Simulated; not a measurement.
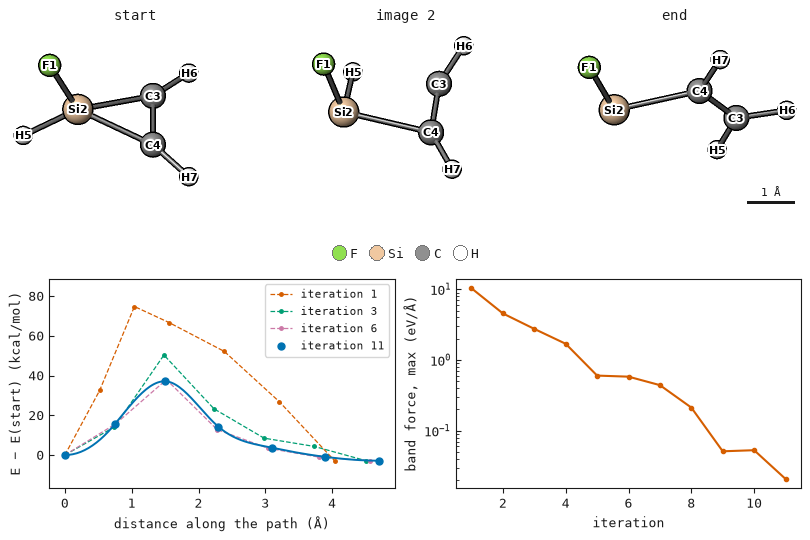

NEB run on C2H3FSi. Images are numbered from 0 (start) to 6 (end). The plot follows the band through its iterations. Style: ball-and-stick. Shown from a free direction.

Level of theory: RKS CAM-B3LYP-D4/def2-SVP. Settings: 5 movable images; climbing image; force threshold 0.03 eV/Å; iteration limit 60; starting path through a guess of the saddle point.

### How did the profile develop, and is the result final?

The result is final at these settings. The band converged in 11 iterations. The largest component of the band force went from 10 to 0.021 eV/Å. The climbing image converged on the top of the path. Its vibrational analysis gives one imaginary mode (376i cm⁻¹), as a transition state must have. The first iteration put the highest image at 74.7 kcal/mol. The energy climbs by 37.1 kcal/mol to image 2 and then falls by 40.0 kcal/mol, so the end point sits at −2.9 kcal/mol.

Wall times: CAM-B3LYP-D4/def2-SVP vibrational analysis, 36 s; CAM-B3LYP-D4/def2-SVP path search (7 atoms), 67 s. They ran on 2 threads of AMD EPYC 7B13 (Zen 3). Each time covers all that its run computed. The hosts were shared, so the times are rough. The program was a development build.
